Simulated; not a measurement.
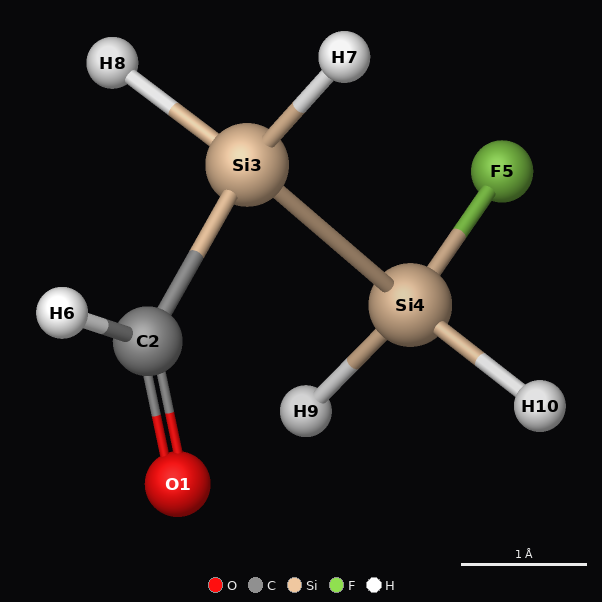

The view is orthographic, and the bar gives the scale. The computed structure is the end point of a PBE0-D4/def2-TZVP optimisation. No frequency run is at hand to confirm it as a minimum.

Give an XYZ file in the frame of the picture: x to the right, y up, z towards the viewer, origin at the mean of the atomic positions.

```xyz
10
CH5FOSi2
O   -0.86  -1.71   1.11
C   -1.11  -0.56   1.38
Si  -0.30   0.86   0.35
Si   1.01  -0.27  -1.23
F    1.75   0.81  -2.17
H   -1.80  -0.33   2.22
H    0.48   1.73   1.27
H   -1.39   1.68  -0.25
H    0.17  -1.12  -2.10
H    2.05  -1.08  -0.57
```

The PBE0-D4/def2-TZVP relaxation behind this (10 atoms in its input) took 33 s on 4 threads of Arm Neoverse V1. The host was shared with other jobs. The program was a development build.
